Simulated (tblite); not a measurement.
**Geometry relaxation of C5H10OS**

C5H10OS, computed with GFN2-xTB geometry optimisation, gas phase (tblite 0.8.0).

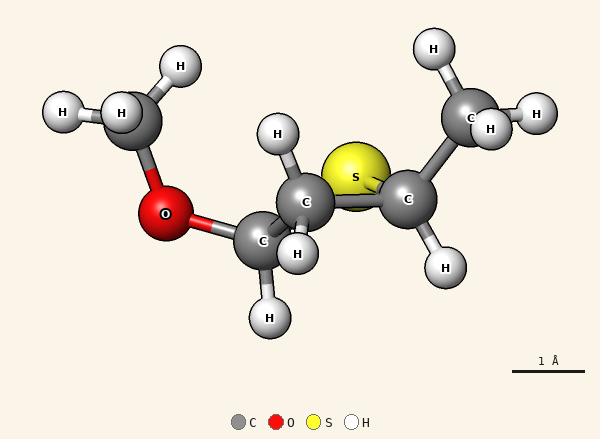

Fig. 1: The input geometry (ball-and-stick view, seen at a tilt). Bond lengths as drawn: C–C 1.52 to 1.55 Å, C–H 1.08 to 1.11 Å, C–O 1.40 to 1.46 Å and C–S 1.83 Å.

**Key numbers**

- outcome: converged
- total energy: −628.6552 eV
- hardware: 1 CPU thread, shared host
- wall time: 0.69 s
- peak memory: 0.2 GiB

**Input file**
```
{"job": {"xc": "GFN2-xTB", "basis": "xTB", "kind": "relax"}, "charge": 0, "multiplicity": 1}
C     -2.551900     0.708100     0.240300
O     -2.027600    -0.406100     0.914000
C     -0.611100    -0.718900     0.800000
C      0.420200     0.442800     0.730200
C      1.359900    -0.377500    -0.191700
C      2.110000     0.419800    -1.246700
S     -0.100700    -1.242000    -0.881400
H     -2.201700     1.641200     0.708400
H     -3.644600     0.673100     0.334100
H     -2.308700     0.695600    -0.816700
H     -0.357800    -1.472300     1.545100
H      0.056400     1.372800     0.305400
H      0.862800     0.685400     1.718100
H      2.031200    -1.055200     0.346000
H      2.884200     1.042800    -0.766400
H      1.456100     1.094600    -1.794800
H      2.616400    -0.240100    -1.953900
```

The first line tells a small driver script what to run in tblite; the rest is the geometry in Å.

Launch command:
```bash
OMP_NUM_THREADS=1 python <driver script> task.json out
```

**The program's output**
```
step      E/eV     max force
  0    -628.30510    2.818
  1    -628.48036    0.883
  2    -628.53611    0.783
  3    -628.57257    0.550
  4    -628.59083    0.267
  5    -628.59664    0.201
  6    -628.60252    0.168
  7    -628.60569    0.152
  8    -628.60850    0.145
  9    -628.61006    0.096
 10    -628.61125    0.092
 11    -628.61235    0.079
 12    -628.61354    0.094
 13    -628.61473    0.093
 14    -628.61593    0.088
 15    -628.61715    0.090
 16    -628.61846    0.145
 17    -628.61974    0.141
 18    -628.62085    0.078
 19    -628.62183    0.085
 20    -628.62285    0.092
 21    -628.62407    0.139
 22    -628.62552    0.133
 23    -628.62707    0.121
 24    -628.62846    0.108
 25    -628.62955    0.089
 26    -628.63036    0.090
 27    -628.63099    0.070
 28    -628.63156    0.087
 29    -628.63220    0.077
 30    -628.63296    0.103
 31    -628.63387    0.097
 32    -628.63483    0.082
 33    -628.63572    0.073
 34    -628.63656    0.076
 35    -628.63749    0.076
 36    -628.63864    0.090
 37    -628.63995    0.118
 38    -628.64118    0.111
 39    -628.64216    0.078
 40    -628.64302    0.088
 41    -628.64389    0.092
 42    -628.64465    0.070
 43    -628.64520    0.053
 44    -628.64559    0.050
 45    -628.64591    0.054
 46    -628.64616    0.047
 47    -628.64639    0.040
 48    -628.64639    0.040
 49    -628.64652    0.033
 50    -628.64684    0.041
 51    -628.64694    0.043
 52    -628.64735    0.040
 53    -628.64766    0.049
 54    -628.64804    0.045
 55    -628.64835    0.053
 56    -628.64863    0.053
 57    -628.64889    0.038
 58    -628.64917    0.038
 59    -628.64945    0.047
 60    -628.64969    0.045
 61    -628.64986    0.031
 62    -628.64998    0.024
 63    -628.65009    0.034
 64    -628.65019    0.032
 65    -628.65028    0.023
 66    -628.65034    0.019
 67    -628.65039    0.021
 68    -628.65045    0.027
 69    -628.65053    0.026
 70    -628.65064    0.029
 71    -628.65075    0.028
 72    -628.65085    0.027
 73    -628.65096    0.026
 74    -628.65106    0.026
 75    -628.65115    0.025
 76    -628.65124    0.025
 77    -628.65132    0.030
 78    -628.65142    0.025
 79    -628.65153    0.028
 80    -628.65164    0.026
 81    -628.65174    0.029
 82    -628.65185    0.033
 83    -628.65198    0.032
 84    -628.65211    0.030
 85    -628.65223    0.027
 86    -628.65234    0.028
 87    -628.65245    0.030
 88    -628.65259    0.027
 89    -628.65274    0.030
 90    -628.65291    0.032
 91    -628.65309    0.034
 92    -628.65331    0.037
 93    -628.65356    0.043
 94    -628.65380    0.046
 95    -628.65400    0.035
 96    -628.65419    0.029
 97    -628.65437    0.033
 98    -628.65454    0.032
 99    -628.65464    0.028
100    -628.65472    0.023
101    -628.65481    0.023
102    -628.65490    0.023
103    -628.65497    0.019
104    -628.65501    0.015
105    -628.65504    0.014
106    -628.65507    0.015
107    -628.65510    0.012
108    -628.65513    0.008
109    -628.65513    0.005
110    -628.65514    0.005
111    -628.65514    0.005
112    -628.65515    0.005
113    -628.65515    0.004
114    -628.65515    0.004
115    -628.65516    0.004
116    -628.65516    0.004
```

**Trajectory as extended XYZ (Å, eV, eV/Å), 12 frames, from step=0 to step=116**
```
17
Properties=species:S:1:pos:R:3:forces:R:3 step=0 energy=-628.30510
C    -2.5519    0.7081    0.2403    0.0950   0.2390   0.2500
O    -2.0276   -0.4061    0.9140    1.4970  -0.8830   0.5560
C    -0.6111   -0.7189    0.8000   -1.8990   1.9850  -0.6280
C     0.4202    0.4428    0.7302    0.7240  -1.0660   1.3860
C     1.3599   -0.3775   -0.1917   -0.2580   1.2170  -0.5980
C     2.1100    0.4198   -1.2467    0.6580   0.2610   0.3190
S    -0.1007   -1.2420   -0.8814    0.1120  -0.9000  -0.1620
H    -2.2017    1.6412    0.7084   -0.0400  -0.0450  -0.1680
H    -3.6446    0.6731    0.3341    0.2950  -0.2170   0.1250
H    -2.3087    0.6956   -0.8167    0.1960   0.0070  -0.2930
H    -0.3578   -1.4723    1.5451   -0.3150   0.0780  -0.0870
H     0.0564    1.3728    0.3054   -0.0860  -0.2990  -0.3290
H     0.8628    0.6854    1.7181   -0.1610  -0.0450  -0.3380
H     2.0312   -1.0552    0.3460   -0.2850   0.0550  -0.0540
H     2.8842    1.0428   -0.7664   -0.2440  -0.2440  -0.0930
H     1.4561    1.0946   -1.7948   -0.1130  -0.1800   0.0270
H     2.6164   -0.2401   -1.9539   -0.1750   0.0370   0.0890
17
Properties=species:S:1:pos:R:3:forces:R:3 step=10 energy=-628.61125
C    -2.5280    0.7143    0.2494    0.0280  -0.0210  -0.0020
O    -1.9795   -0.3781    0.9589   -0.0590   0.0280   0.0650
C    -0.6553   -0.6617    0.7811    0.0150  -0.0330   0.0130
C     0.4293    0.4189    0.7539    0.0160  -0.0290   0.0080
C     1.3421   -0.3393   -0.2116   -0.0350  -0.0410  -0.0210
C     2.1171    0.4490   -1.2391   -0.0110  -0.0210   0.0030
S    -0.0833   -1.3108   -0.8819   -0.0110   0.0200   0.0130
H    -2.1965    1.6647    0.6824   -0.0430   0.0060  -0.0680
H    -3.6073    0.6185    0.3638    0.0530   0.0440  -0.0400
H    -2.2631    0.6698   -0.8117    0.0030  -0.0110   0.0230
H    -0.4337   -1.4495    1.5072    0.0260   0.0100  -0.0020
H     0.0634    1.3316    0.2806    0.0010  -0.0630   0.0330
H     0.8585    0.6622    1.7262    0.0120   0.0190   0.0140
H     1.9915   -1.0400    0.3211   -0.0010   0.0360  -0.0380
H     2.8850    1.0488   -0.7547   -0.0110   0.0290   0.0280
H     1.4553    1.1020   -1.8030   -0.0030   0.0130   0.0140
H     2.5975   -0.2363   -1.9325    0.0220   0.0140  -0.0430
17
Properties=species:S:1:pos:R:3:forces:R:3 step=21 energy=-628.62407
C    -2.5072    0.7164    0.2351    0.0190  -0.0140  -0.0070
O    -1.9689   -0.3311    1.0189    0.0160  -0.0190   0.0020
C    -0.6557   -0.6622    0.8180   -0.0410  -0.0750  -0.1100
C     0.4436    0.3973    0.7682   -0.0050  -0.0120   0.0310
C     1.3287   -0.3533   -0.2267   -0.0250  -0.0100  -0.0320
C     2.0960    0.4628   -1.2399    0.0120  -0.0030   0.0010
S    -0.1223   -1.3056   -0.8668   -0.0450   0.0170   0.0260
H    -2.1983    1.6975    0.6123    0.0090  -0.0190  -0.0340
H    -3.5896    0.6292    0.3182    0.0340  -0.0150   0.0010
H    -2.2126    0.6050   -0.8122    0.0060   0.0070  -0.0140
H    -0.4404   -1.4647    1.5272   -0.0130   0.0230   0.0520
H     0.0520    1.3005    0.3031    0.0670   0.0700   0.0140
H     0.8912    0.6444    1.7297    0.0510   0.0190   0.0370
H     1.9910   -1.0642    0.2735   -0.0210   0.0090   0.0100
H     2.8490    1.0579   -0.7248   -0.0250   0.0450  -0.0140
H     1.4343    1.1236   -1.7957   -0.0110   0.0000   0.0420
H     2.6021   -0.1891   -1.9480   -0.0280  -0.0240  -0.0050
17
Properties=species:S:1:pos:R:3:forces:R:3 step=31 energy=-628.63387
C    -2.4824    0.7065    0.1977    0.0170   0.0010   0.0170
O    -1.9620   -0.2989    1.0450    0.0390   0.0060   0.0150
C    -0.6550   -0.6539    0.8479   -0.0240  -0.0460  -0.0820
C     0.4688    0.3839    0.7972   -0.0400   0.0060   0.0390
C     1.3080   -0.3644   -0.2360    0.0430   0.0430   0.0520
C     2.0575    0.4780   -1.2393    0.0120   0.0070  -0.0100
S    -0.1666   -1.2906   -0.8479   -0.0130  -0.0280   0.0050
H    -2.1709    1.7034    0.5244   -0.0080   0.0230  -0.0020
H    -3.5651    0.6252    0.2692    0.0110   0.0160  -0.0260
H    -2.1631    0.5402   -0.8356   -0.0370  -0.0160  -0.0060
H    -0.4485   -1.4552    1.5627   -0.0320   0.0160   0.0000
H     0.1068    1.3152    0.3644   -0.0240   0.0370   0.0260
H     0.9505    0.5956    1.7516    0.0180  -0.0180   0.0260
H     1.9678   -1.0925    0.2379    0.0680  -0.0180  -0.0050
H     2.7966    1.0834   -0.7153    0.0010  -0.0040  -0.0190
H     1.3797    1.1405   -1.7732   -0.0130  -0.0240  -0.0040
H     2.5710   -0.1523   -1.9606   -0.0170   0.0000  -0.0240
17
Properties=species:S:1:pos:R:3:forces:R:3 step=42 energy=-628.64465
C    -2.4584    0.7113    0.1371    0.0140  -0.0100   0.0110
O    -1.9522   -0.2401    1.0521    0.0240  -0.0360  -0.0030
C    -0.6562   -0.6483    0.8721    0.0320  -0.0050   0.0260
C     0.5060    0.3528    0.8643   -0.0270   0.0100   0.0270
C     1.3203   -0.3607   -0.2181   -0.0070   0.0110   0.0580
C     2.0016    0.5009   -1.2544   -0.0220   0.0000   0.0230
S    -0.1569   -1.2971   -0.8063   -0.0340  -0.0500  -0.0360
H    -2.1398    1.7268    0.3904    0.0270   0.0150  -0.0050
H    -3.5422    0.6473    0.2089    0.0000   0.0150  -0.0130
H    -2.1401    0.4619   -0.8790   -0.0210   0.0250  -0.0290
H    -0.4992   -1.4557    1.5923   -0.0210   0.0020   0.0160
H     0.1735    1.3308    0.5175   -0.0120  -0.0160  -0.0430
H     1.0008    0.4750    1.8280    0.0270  -0.0100   0.0020
H     2.0188   -1.0822    0.2098    0.0200  -0.0010   0.0090
H     2.7521    1.1251   -0.7719    0.0040   0.0100  -0.0160
H     1.2755    1.1389   -1.7526    0.0140   0.0180  -0.0160
H     2.4894   -0.1225   -2.0001   -0.0180   0.0230  -0.0100
17
Properties=species:S:1:pos:R:3:forces:R:3 step=52 energy=-628.64735
C    -2.4516    0.7143    0.1291    0.0130  -0.0110   0.0100
O    -1.9530   -0.2448    1.0411    0.0060  -0.0220  -0.0060
C    -0.6554   -0.6551    0.8754    0.0080   0.0030   0.0130
C     0.5052    0.3470    0.8707   -0.0040   0.0170   0.0040
C     1.3241   -0.3594   -0.2119   -0.0180  -0.0210   0.0090
C     1.9929    0.5055   -1.2550   -0.0230  -0.0080   0.0210
S    -0.1464   -1.3131   -0.7964   -0.0050  -0.0250  -0.0220
H    -2.1205    1.7263    0.3842    0.0170  -0.0100  -0.0190
H    -3.5359    0.6614    0.2071    0.0090   0.0200  -0.0060
H    -2.1462    0.4656   -0.8919    0.0040   0.0170   0.0060
H    -0.5080   -1.4578    1.6028   -0.0110  -0.0010   0.0080
H     0.1713    1.3235    0.5231   -0.0170   0.0080  -0.0290
H     1.0023    0.4684    1.8329    0.0110  -0.0040   0.0180
H     2.0316   -1.0737    0.2141    0.0140   0.0070   0.0010
H     2.7491    1.1303   -0.7809   -0.0060  -0.0070  -0.0230
H     1.2628    1.1447   -1.7471    0.0120  -0.0010   0.0060
H     2.4706   -0.1189   -2.0072   -0.0110   0.0380   0.0070
17
Properties=species:S:1:pos:R:3:forces:R:3 step=63 energy=-628.65009
C    -2.4314    0.7161    0.1238    0.0060  -0.0010   0.0010
O    -1.9579   -0.2616    1.0292    0.0130   0.0080  -0.0040
C    -0.6572   -0.6678    0.8817    0.0040  -0.0160  -0.0300
C     0.4954    0.3420    0.8661    0.0030   0.0010   0.0050
C     1.3211   -0.3661   -0.2093    0.0070   0.0040   0.0050
C     1.9762    0.5112   -1.2511   -0.0050  -0.0050   0.0050
S    -0.1374   -1.3448   -0.7837    0.0040   0.0060   0.0130
H    -2.0698    1.7167    0.3826   -0.0040  -0.0050  -0.0030
H    -3.5165    0.6955    0.2042    0.0140   0.0070  -0.0090
H    -2.1332    0.4682   -0.8997   -0.0070  -0.0040   0.0090
H    -0.5106   -1.4604    1.6201   -0.0130   0.0020  -0.0030
H     0.1549    1.3097    0.5002   -0.0110   0.0100   0.0130
H     0.9911    0.4803    1.8269    0.0020   0.0010   0.0120
H     2.0411   -1.0651    0.2206    0.0080  -0.0020  -0.0070
H     2.7376    1.1296   -0.7768   -0.0110   0.0010  -0.0180
H     1.2413    1.1580   -1.7258    0.0040  -0.0100   0.0060
H     2.4484   -0.0973   -2.0190   -0.0140   0.0020   0.0060
17
Properties=species:S:1:pos:R:3:forces:R:3 step=73 energy=-628.65096
C    -2.4208    0.7195    0.1169    0.0030  -0.0050  -0.0030
O    -1.9573   -0.2626    1.0222    0.0130   0.0040   0.0020
C    -0.6568   -0.6734    0.8826    0.0080  -0.0160  -0.0180
C     0.4950    0.3378    0.8753   -0.0040  -0.0070   0.0040
C     1.3260   -0.3640   -0.2015   -0.0070   0.0080   0.0040
C     1.9652    0.5142   -1.2519   -0.0020  -0.0040   0.0020
S    -0.1252   -1.3517   -0.7780   -0.0150   0.0040   0.0170
H    -2.0496    1.7172    0.3724    0.0000  -0.0050   0.0040
H    -3.5056    0.7110    0.1983    0.0010   0.0010  -0.0100
H    -2.1261    0.4661   -0.9058   -0.0050  -0.0020  -0.0090
H    -0.5189   -1.4684    1.6198   -0.0050   0.0100   0.0110
H     0.1471    1.3050    0.5137    0.0260   0.0010   0.0040
H     0.9856    0.4765    1.8392    0.0030  -0.0150  -0.0070
H     2.0547   -1.0582    0.2227   -0.0100   0.0160   0.0080
H     2.7322    1.1371   -0.7937   -0.0100   0.0070   0.0000
H     1.2205    1.1552   -1.7188    0.0060   0.0010   0.0010
H     2.4270   -0.0972   -2.0232   -0.0040   0.0030  -0.0090
17
Properties=species:S:1:pos:R:3:forces:R:3 step=84 energy=-628.65211
C    -2.4053    0.7220    0.0975    0.0090  -0.0110   0.0030
O    -1.9593   -0.2624    1.0086    0.0150  -0.0020   0.0120
C    -0.6581   -0.6780    0.8878    0.0140   0.0050   0.0120
C     0.4991    0.3295    0.8919   -0.0070  -0.0130   0.0060
C     1.3282   -0.3615   -0.1937   -0.0100   0.0050   0.0100
C     1.9410    0.5212   -1.2564    0.0010  -0.0030   0.0050
S    -0.1122   -1.3694   -0.7604   -0.0160  -0.0010   0.0100
H    -2.0167    1.7132    0.3522   -0.0140   0.0090  -0.0150
H    -3.4901    0.7306    0.1766    0.0010   0.0070  -0.0070
H    -2.1127    0.4589   -0.9233    0.0030   0.0040  -0.0100
H    -0.5338   -1.4664    1.6350   -0.0010   0.0070  -0.0050
H     0.1636    1.3089    0.5508    0.0080  -0.0260   0.0130
H     0.9921    0.4408    1.8584   -0.0060   0.0090  -0.0180
H     2.0708   -1.0417    0.2288    0.0010   0.0060  -0.0250
H     2.7119    1.1516   -0.8165    0.0020   0.0060   0.0110
H     1.1838    1.1559   -1.7115   -0.0070  -0.0040   0.0090
H     2.3907   -0.0891   -2.0357    0.0070   0.0010  -0.0090
17
Properties=species:S:1:pos:R:3:forces:R:3 step=94 energy=-628.65380
C    -2.3765    0.7273    0.0625    0.0050  -0.0110   0.0100
O    -1.9535   -0.2407    1.0030    0.0080   0.0000   0.0090
C    -0.6575   -0.6844    0.9105    0.0050   0.0320   0.0030
C     0.5144    0.3074    0.9202   -0.0040  -0.0060   0.0000
C     1.3280   -0.3666   -0.1890   -0.0110   0.0070   0.0090
C     1.8978    0.5357   -1.2601    0.0040   0.0000   0.0100
S    -0.1082   -1.3977   -0.7242    0.0060  -0.0110  -0.0090
H    -1.9815    1.7211    0.2968    0.0050  -0.0030  -0.0120
H    -3.4621    0.7518    0.1288    0.0000  -0.0030   0.0070
H    -2.0810    0.4394   -0.9512    0.0270  -0.0110   0.0170
H    -0.5607   -1.4638    1.6722   -0.0140   0.0230  -0.0370
H     0.1860    1.2993    0.6094    0.0140  -0.0260   0.0040
H     1.0193    0.3911    1.8833   -0.0070   0.0000  -0.0190
H     2.0987   -1.0335    0.2034   -0.0260   0.0060   0.0060
H     2.6672    1.1749   -0.8304    0.0010   0.0160   0.0070
H     1.1194    1.1618   -1.6910   -0.0020  -0.0140   0.0030
H     2.3431   -0.0588   -2.0542   -0.0120   0.0030  -0.0080
17
Properties=species:S:1:pos:R:3:forces:R:3 step=105 energy=-628.65504
C    -2.3425    0.7312    0.0302    0.0000  -0.0010   0.0000
O    -1.9459   -0.2154    1.0026   -0.0040   0.0010  -0.0020
C    -0.6584   -0.6855    0.9280   -0.0030   0.0010  -0.0030
C     0.5275    0.2880    0.9457    0.0080  -0.0020   0.0040
C     1.3261   -0.3707   -0.1824    0.0000  -0.0010  -0.0060
C     1.8521    0.5499   -1.2604   -0.0020   0.0010   0.0000
S    -0.1039   -1.4215   -0.6954   -0.0020   0.0070   0.0020
H    -1.9364    1.7266    0.2378    0.0060  -0.0090   0.0020
H    -3.4285    0.7724    0.0810    0.0050   0.0010  -0.0080
H    -2.0329    0.4068   -0.9681   -0.0040   0.0020   0.0030
H    -0.5896   -1.4615    1.6944    0.0110   0.0050  -0.0010
H     0.2136    1.2926    0.6647   -0.0040  -0.0060   0.0000
H     1.0421    0.3392    1.9048    0.0020   0.0050   0.0130
H     2.1163   -1.0252    0.1897   -0.0080  -0.0020  -0.0010
H     2.6177    1.2041   -0.8456   -0.0050  -0.0010   0.0010
H     1.0478    1.1610   -1.6648    0.0050  -0.0030  -0.0060
H     2.2878   -0.0280   -2.0720   -0.0060   0.0020   0.0040
17
Properties=species:S:1:pos:R:3:forces:R:3 step=116 energy=-628.65516
C    -2.3335    0.7312    0.0229   -0.0010   0.0010   0.0000
O    -1.9453   -0.2131    1.0007    0.0000   0.0020   0.0000
C    -0.6584   -0.6863    0.9322   -0.0010  -0.0030  -0.0020
C     0.5299    0.2844    0.9524    0.0000  -0.0010  -0.0010
C     1.3247   -0.3705   -0.1807    0.0000  -0.0010  -0.0020
C     1.8411    0.5533   -1.2606    0.0000   0.0000  -0.0010
S    -0.1038   -1.4250   -0.6894    0.0000   0.0010   0.0020
H    -1.9210    1.7244    0.2274    0.0010  -0.0010   0.0000
H    -3.4192    0.7797    0.0689    0.0010   0.0010   0.0000
H    -2.0230    0.4006   -0.9731    0.0000  -0.0010   0.0020
H    -0.5924   -1.4607    1.7002    0.0000  -0.0010   0.0010
H     0.2174    1.2908    0.6772   -0.0030   0.0020   0.0000
H     1.0455    0.3302    1.9115    0.0010   0.0000   0.0010
H     2.1182   -1.0238    0.1857    0.0010   0.0010   0.0000
H     2.6056    1.2108   -0.8490   -0.0010  -0.0010  -0.0010
H     1.0325    1.1608   -1.6616    0.0000  -0.0010  -0.0010
H     2.2747   -0.0226   -2.0746    0.0020   0.0010   0.0020
```

Hardware: one thread of AMD EPYC 7B13. The machine was shared with other jobs.
